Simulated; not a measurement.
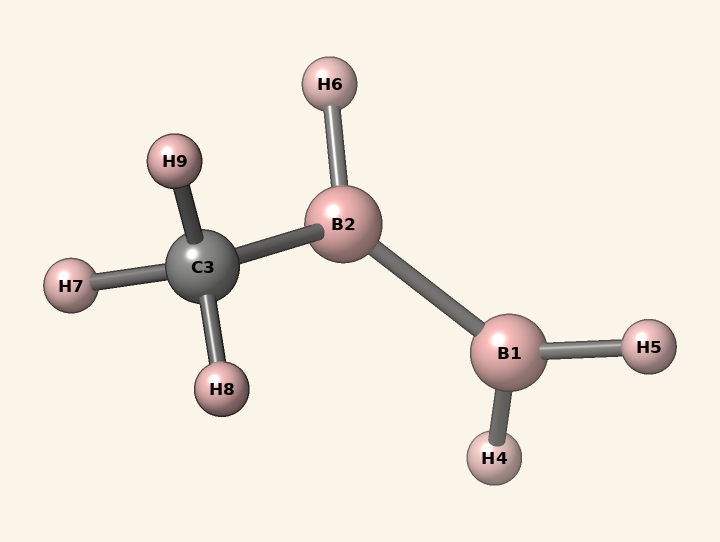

Figure made from data computed with an electronic-structure code.

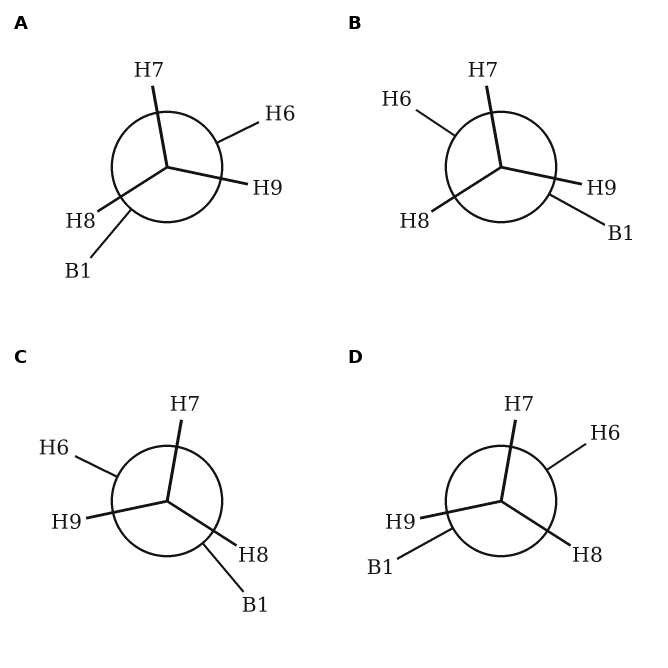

Depth is shown by fading: the farther an atom, the more it takes the colour of the background. Bonds that would overlap in a projection are set slightly apart. Geometry: atoms displaced at random (about 0.03 Å) from a stationary point of GFN2-xTB.

Q: Which Newman projection shows the view along C3–B2, with C3 in front?

A: A. The torsion angle H7–C3–B2–B1 is −115°, anticlinal.

Timing: the CCSD(T)/def2-TZVPP run behind this (9 atoms in its input) took 54 s on 4 threads (processor not recorded). The program was a development build.
